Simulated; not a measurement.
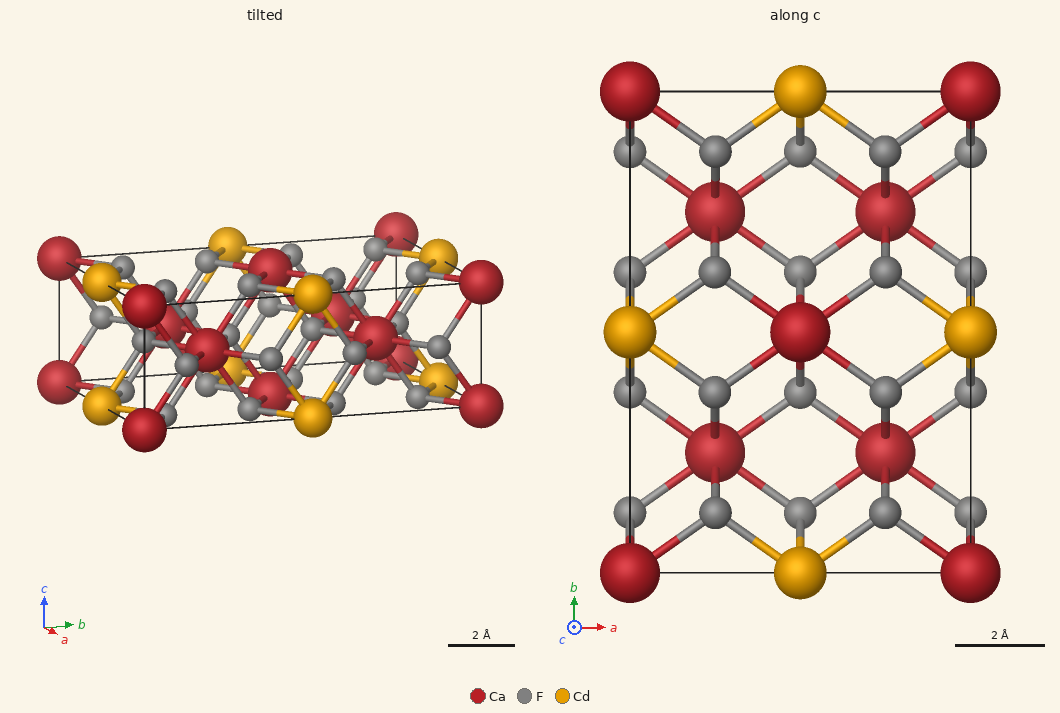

The crystal in a ball-and-stick representation, seen slightly off an axis and along the c axis. The conventional unit cell is outlined; an atom on or near a face, edge or corner is repeated at each equivalent position.

Ca3CdF8, space group Cmmm (No. 65), a = 7.679 Å, b = 10.854 Å, c = 3.835 Å, α = 90.00°, β = 90.00°, γ = 90.00°. The initial geometry was a structure type filled with these elements by a generator (whether the compound takes this form wasn't checked). Earlier steps of the study, as a rule a relaxation of our own, may have changed the cell and positions, so they can lie some per cent off the listed ones. A calculation with the program used it as input.

This one geometry was computed with an electronic-structure code (DFT, plane waves, PAW) at five levels of theory: PBE0, r2SCAN, PBE, HSE06 and PBE with spin-orbit coupling. It was relaxed beforehand with r2SCAN.

**Which level gives the highest pressure at this volume, and what does that say about its equilibrium volume?**

Highest: PBE (3.9 GPa) and PBE with spin-orbit coupling (3.9 GPa), which points to the largest equilibrium volume. Lowest, with the smallest volume: r2SCAN (0.0 GPa). Levels within 0.5 GPa of each other can't be told apart.

**How does the band gap change with the level of theory?**

PBE with spin-orbit coupling: a gap of 5.32 eV, indirect; PBE: a gap of 5.33 eV, indirect; r2SCAN: a gap of 6.02 eV, indirect; HSE06: a gap of 7.44 eV, indirect; PBE0: a gap of 8.21 eV, indirect.

**Collect the results in a table.**

| level | cutoff (eV) | k-mesh of the run's cell | gap (eV) | pressure (GPa) |
| --- | --- | --- | --- | --- |
| PBE0 | 420 | 2×2×4 | 8.21 | 1.3 |
| r2SCAN | 500 | 4×4×6 | 6.02 | 0.0 |
| PBE | 420 | 4×4×6 | 5.33 | 3.9 |
| HSE06 | 420 | 2×2×4 | 7.44 | 1.5 |
| PBE with spin-orbit coupling | 420 | 4×4×6 | 5.32 | 3.9 |

Gaps are taken on the k-mesh, the band path or extra points of each run.

Cost: 5 timed runs behind this (inputs of 12 atoms) took 14 to 39 s of wall time each (median 25 s), on one NVIDIA H100 GPU, with 2 threads of AMD EPYC 7R13 (Zen 3). Of these: r2SCAN single point, 18 s; PBE band structure, 25 s; PBE0 single point, 36 s; HSE06 single point, 39 s. The times give a sense of scale, and aren't a controlled comparison. The hosts were shared with other jobs. The program was a development build.
